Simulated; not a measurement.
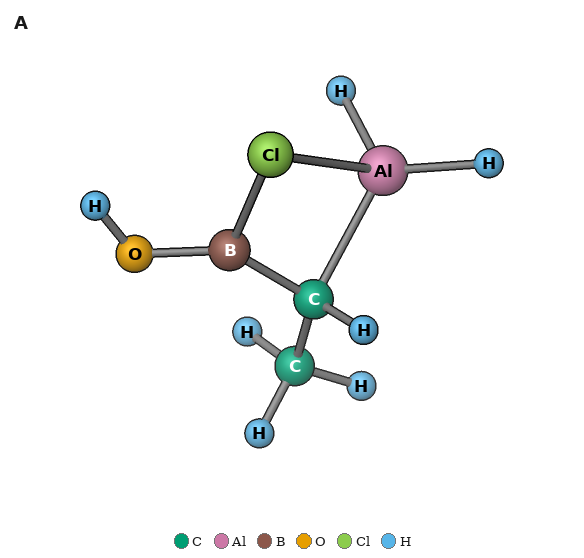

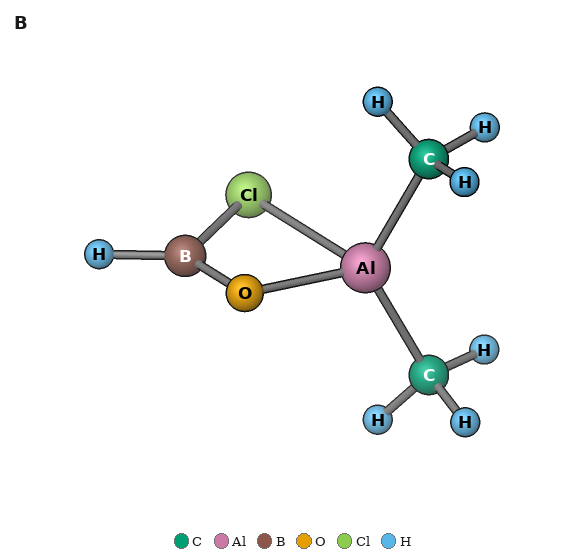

2 stationary structures of one formula. Geometries: PBE0-D4/def2-TZVP. Electronic energies: CCSD(T)/CBS (MP2 limit from def2-TZVPP and def2-QZVPP plus CCSD(T) − MP2), without zero-point energy. No frequency run is at hand to confirm each as a minimum. Each is one conformer, not always the lowest.

Which is lowest in energy, and by how much?

Answer. B is lowest; A lies 2.009 eV above it.

Give E(B) − E(A) in eV at these levels too: CCSD(T)/CBS (MP2 limit from def2-TZVPP and def2-QZVPP plus CCSD(T) − MP2); PBE0-D4/def2-TZVP; PBE-D4/def2-TZVPP; ωB97M-V/def2-TZVPP; B3LYP-D4/def2-TZVPP; ωB97X-V/def2-TZVPP; RHF-CCSD(T) (frozen core)/def2-TZVPP; r2SCAN-D4/def2-TZVPP.

| level | E(B) − E(A) (eV) |
| --- | --- |
| CCSD(T)/CBS (MP2 limit from def2-TZVPP and def2-QZVPP plus CCSD(T) − MP2) | −2.009 |
| PBE0-D4/def2-TZVP | −1.863 |
| PBE-D4/def2-TZVPP | −1.828 |
| ωB97M-V/def2-TZVPP | −1.961 |
| B3LYP-D4/def2-TZVPP | −1.995 |
| ωB97X-V/def2-TZVPP | −1.931 |
| RHF-CCSD(T) (frozen core)/def2-TZVPP | −1.977 |
| r2SCAN-D4/def2-TZVPP | −1.988 |

Timing: 14 of the runs behind this (inputs of 13 atoms) took 2.5 s to 2.2 min of wall time each (median 3.6 s), on one NVIDIA H100 GPU, with 2 threads of AMD EPYC 7R13. The hosts and some GPUs were shared, so the times are rough. The program was a development build.
